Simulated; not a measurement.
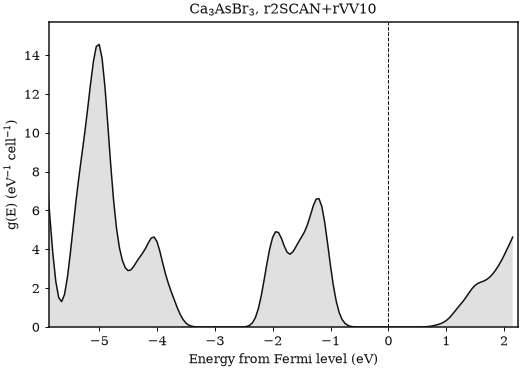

What does this figure show?

Density of states of Ca$_{3}$AsBr$_{3}$, space group Cm (No. 8), 7 atoms in the cell, In3AsSe3-8 type type. Method: DFT, r2SCAN+rVV10, plane waves, PAW, no spin polarisation, 6×6×6 k mesh, 500 eV cutoff, Fermi-Dirac smearing of 0.03 eV. Energies are counted from the Fermi level. The curve is built from the levels of the k mesh with Gaussians 0.3 eV wide, which also blur the band edges.

There is a gap; over the k points computed it is 1.74 eV (direct among those points). The upper group of valence states starts about 1.2 eV under the valence-band top (which lies at −0.9 eV on this axis), with a gap beneath it; it holds about 6 electrons a cell. Within the window shown, the tallest peak of the filled states lies 4.1 eV under the valence-band top, at about 15 states per eV and cell.

Timing: the r2SCAN+rVV10 single point behind this (7 atoms in its input) took 61 s of wall time on 4 threads of Arm Neoverse V1. The host was shared, and the program was a development build.
